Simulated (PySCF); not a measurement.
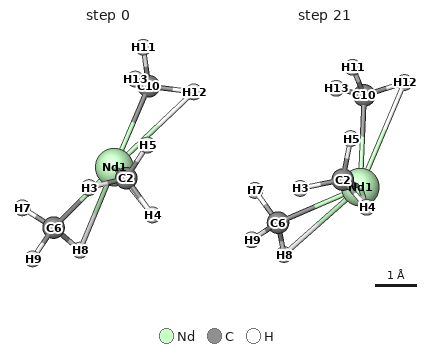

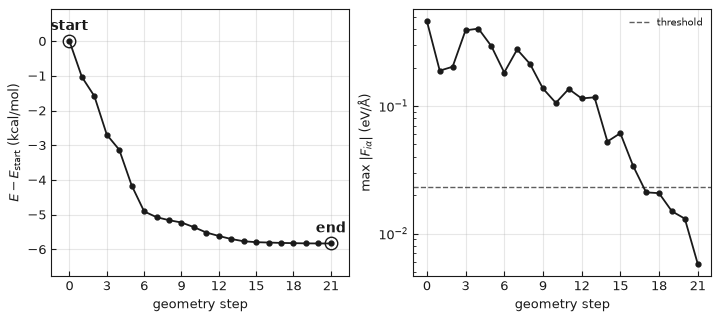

First and last geometry of a relaxation of C$_{3}$H$_{9}$Nd, with the history of the run. The picture is a ball-and-stick view, seen from a free direction.

The start is a saddle point found before, displaced along its imaginary mode.

Level of theory: PySCF, RKS r2SCAN, Nd lcecp-1-SVP with ECP49, C def2-SVP, H def2-SVP; non-relativistic Hamiltonian with scalar-relativistic core potentials; density fitting.

Input
```
mol = gto.M(atom='''
Nd    -0.00000    -0.00000     0.03342
C      2.45349    -0.02840    -0.11214
H      2.91653     0.66463    -0.86992
H      2.81946     0.35949     0.88666
H      2.93877    -1.02493    -0.25000
C     -1.20215     2.13898    -0.11214
H     -2.03386     2.19348    -0.86992
H     -1.72106     2.26198     0.88666
H     -0.58177     3.05751    -0.25000
C     -1.25134    -2.11059    -0.11214
H     -0.88268    -2.85811    -0.86992
H     -1.09840    -2.62147     0.88666
H     -2.35700    -2.03259    -0.25000''',
    basis={'Nd': 'lcecp-1-SVP', 'C': 'def2-SVP', 'H': 'def2-SVP'},
    ecp={'Nd': 'lcecp-1-SVP'},
    charge=0, spin=0)
mf = dft.RKS(mol, xc='R2SCAN')
mf.grids.atom_grid = (50, 194)  # f atoms: at least (60, 302), unpruned
mf = mf.density_fit()  # Nd AutoAux, C def2-universal-JKFIT, H def2-universal-JKFIT
mf.conv_tol = 1e-08; mf.max_cycle = 55
mf.kernel(dm0)
# quasi-Newton relaxation in Cartesian coordinates to a largest gradient under 0.00045 Eh/bohr, steps kept in the point group
```

Command:
```bash
OMP_NUM_THREADS=2 python run.py
```

**Read the history and describe the run.**

It converged. The energy falls by 5.83 kcal/mol in 21 geometry steps. Largest force component: 0.46 eV/Å at the start, 0.0058 eV/Å at the end. Nd1 moves most after the best rigid fit: 0.92 Å. By element the largest moves are Nd 0.92 Å, H 0.64 Å, C 0.26 Å. Among the contacts that change: Nd1–H12 2.968 → 3.052 Å, Nd1–C10 2.458 → 2.422 Å, C10–H11 1.126 → 1.108 Å, C10–H13 1.117 → 1.108 Å. Bond angles that change, for instance: C2–Nd1–C6 119.7° → 104.7°, Nd1–C10–H12 105.5° → 114.4°, Nd1–C10–H11 116.3° → 110.4°. The run took 3 min on 2 threads of AMD EPYC 7R13 Processor (Zen 3) (shared host), peak memory 2.3 GiB.
